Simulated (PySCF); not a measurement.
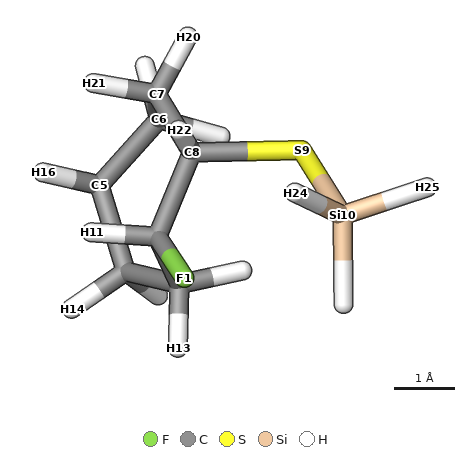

Fig. 1: The structure as given in the input (stick view, seen at a tilt; atoms are numbered from 1 in the order of the input).

**C₇H₁₅FSSi: NMR shielding calculation**

System: C₇H₁₅FSSi.
Method: GIAO PBE0/pcSseg-1 NMR shielding, non-relativistic, IEF-PCM dimethylsulfoxide (PySCF 2.14.0).

The geometry comes from this level: PBE0-D3(BJ)/def2-SVP. It belongs to a series of runs on one base structure; here: solvent dimethylsulfoxide. Figures and captions count atoms from 1; the log counts them from 0 in places.

## Input
```
{"job": {"kind": "nmr", "xc": "PBE0", "basis": "pcSseg-1", "solvent": "dimethylsulfoxide", "pop": false}, "charge": 0, "multiplicity": 1}
F      1.316829    -1.588105     1.175789
C      0.271534    -0.719835     0.877693
C     -0.610034    -1.366361    -0.172822
C     -2.071481    -0.918413    -0.182440
C     -2.340314     0.578440     0.015766
C     -1.298717     1.542615    -0.553030
C     -0.099516     1.761794     0.367147
C      0.899210     0.613118     0.485662
S      1.856376     0.526173    -1.087910
Si     3.452492    -0.837974    -0.619032
H     -0.288057    -0.572648     1.820725
H     -0.140910    -1.193523    -1.154362
H     -0.564468    -2.451902     0.002912
H     -2.631417    -1.473577     0.588441
H     -2.502976    -1.239566    -1.144265
H     -2.445864     0.796052     1.093527
H     -3.326284     0.806967    -0.419396
H     -0.958586     1.212805    -1.550160
H     -1.776418     2.522741    -0.709787
H      0.463580     2.650725     0.042112
H     -0.471788     1.989565     1.382246
H      1.623854     0.866389     1.275562
H      3.096766    -2.278407    -0.757125
H      3.985917    -0.561126     0.746506
H      4.493688    -0.512504    -1.639946
```

The first line tells a small driver script what to run in PySCF; the rest is the geometry in Å.

Machine: 1 CPU thread, shared host.

Run as:
```bash
OMP_NUM_THREADS=1 python <driver script> task.json out
```

## Log
```
coarse grid: 21240 points
cycle   1  E = -1062.4346301154  dE =  9.322e-01  |g| = 5.452e-01  |ddm| = 4.406e+00
cycle   2  E = -1062.4131147014  dE =  2.152e-02  |g| = 6.815e-01  |ddm| = 9.677e-01
cycle   3  E = -1062.4969847004  dE = -8.387e-02  |g| = 6.041e-02  |ddm| = 5.322e-01
cycle   4  E = -1062.4973935396  dE = -4.088e-04  |g| = 3.437e-02  |ddm| = 6.857e-02
cycle   5  E = -1062.4976340795  dE = -2.405e-04  |g| = 6.269e-03  |ddm| = 3.545e-02
cycle   6  E = -1062.4976424317  dE = -8.352e-06  |g| = 1.704e-03  |ddm| = 8.392e-03
final grid: 194312 points
cycle   7  E = -1062.5687348924  dE = -7.399e-05  |g| = 1.190e-02  |ddm| = 4.301e-02
cycle   8  E = -1062.5687072131  dE =  2.768e-05  |g| = 1.620e-02  |ddm| = 2.613e-02
cycle   9  E = -1062.5687700144  dE = -6.280e-05  |g| = 1.490e-03  |ddm| = 1.522e-02
cycle  10  E = -1062.5687704071  dE = -3.926e-07  |g| = 3.794e-04  |ddm| = 1.641e-03
cycle  11  E = -1062.5687704317  dE = -2.458e-08  |g| = 7.559e-05  |ddm| = 3.263e-04
cycle  12  E = -1062.5687704327  dE = -1.029e-09  |g| = 2.679e-05  |ddm| = 1.063e-04
cycle  13  E = -1062.5687704329  dE = -1.764e-10  |g| = 4.207e-06  |ddm| = 3.293e-05
```

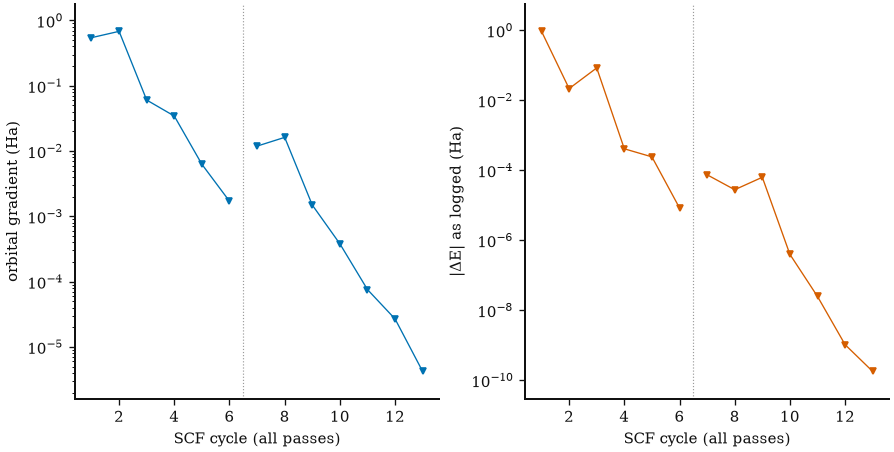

Fig. 2: Convergence of the self-consistent field: orbital gradient and size of the energy change against the SCF cycle. The dotted line marks the change from a coarse to the final integration grid. The first 6 cycles use a coarse grid, the final grid takes over at cycle 7, and the field converges after 13 cycles in all.

```
converged SCF energy = -1062.5687704329

GIAO shielding tensors (ppm)
atom      isotropic    diamagn.    paramagn.     s11        s22        s33       span
  0 F      355.745     476.545    -120.799    296.908    377.077    393.250     96.342
  1 C       87.657     246.900    -159.244     55.370     69.297    138.302     82.932
  2 C      155.776     248.876     -93.099    128.184    162.434    176.711     48.527
  3 C      162.716     243.732     -81.016    153.193    166.886    168.067     14.874
  4 C      155.470     246.353     -90.883    144.452    151.032    170.926     26.474
  5 C      162.577     247.065     -84.488    151.974    162.417    173.341     21.368
  6 C      147.378     246.474     -99.095    138.942    144.744    158.450     19.508
  7 C      127.294     251.500    -124.206    110.259    129.381    142.242     31.983
  8 S      687.568    1059.182    -371.614    548.148    620.280    894.276    346.129
  9 Si     399.475     878.478    -479.003    351.369    385.967    461.088    109.719
 10 H       26.395      31.865      -5.470     22.449     28.113     28.623      6.173
 11 H       28.574      31.356      -2.782     24.405     28.837     32.480      8.075
 12 H       29.672      30.588      -0.916     23.718     29.538     35.759     12.041
 13 H       29.620      28.550       1.070     24.060     28.048     36.753     12.694
 14 H       29.842      28.490       1.351     24.463     28.095     36.966     12.503
 15 H       30.162      30.236      -0.074     26.467     28.531     35.488      9.022
 16 H       29.468      28.045       1.422     23.489     27.973     36.942     13.453
 17 H       29.824      30.363      -0.539     26.044     30.387     33.042      6.999
 18 H       29.847      28.899       0.948     23.126     28.409     38.006     14.879
 19 H       29.296      30.568      -1.272     23.801     28.846     35.240     11.439
 20 H       29.524      30.617      -1.093     24.795     27.602     36.173     11.378
 21 H       27.670      33.188      -5.518     23.418     26.316     33.276      9.858
 22 H       26.752      28.630      -1.878     22.387     25.668     32.202      9.815
 23 H       26.643      28.488      -1.846     23.285     24.366     32.277      8.992
 24 H       26.755      27.411      -0.656     22.569     24.272     33.423     10.853
```

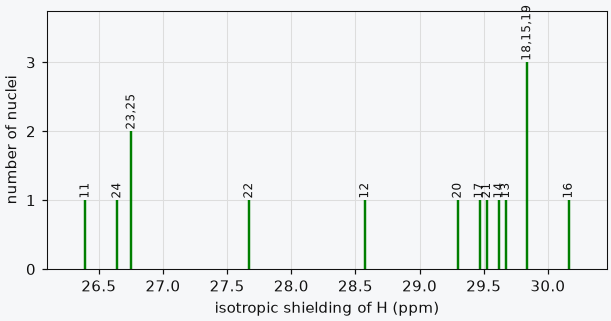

Fig. 3: Isotropic shieldings of the hydrogen nuclei in this fixed geometry, labelled by atom number; shielding grows to the right, so chemical shift grows to the left. The least shielded is H11 (26.4 ppm), the most shielded H16 (30.2 ppm).

## Summary

| quantity | value |
| --- | --- |
| outcome | converged |
| total energy | −1062.568770 hartree |
| HOMO | −7.02 eV |
| LUMO | 0.48 eV |
| dipole moment | 3.40 D |
| isotropic shielding, F | 355.7 ppm |
| isotropic shielding, C | 87.7 to 162.7 ppm |
| isotropic shielding, S | 687.6 ppm |
| isotropic shielding, Si | 399.5 ppm |
| isotropic shielding, H | 26.4 to 30.2 ppm |
| wall time | 89 s |
| peak memory | 1.4 GiB |

Hardware used: one thread of Intel Xeon Platinum 8259CL. The machine was shared with other jobs.
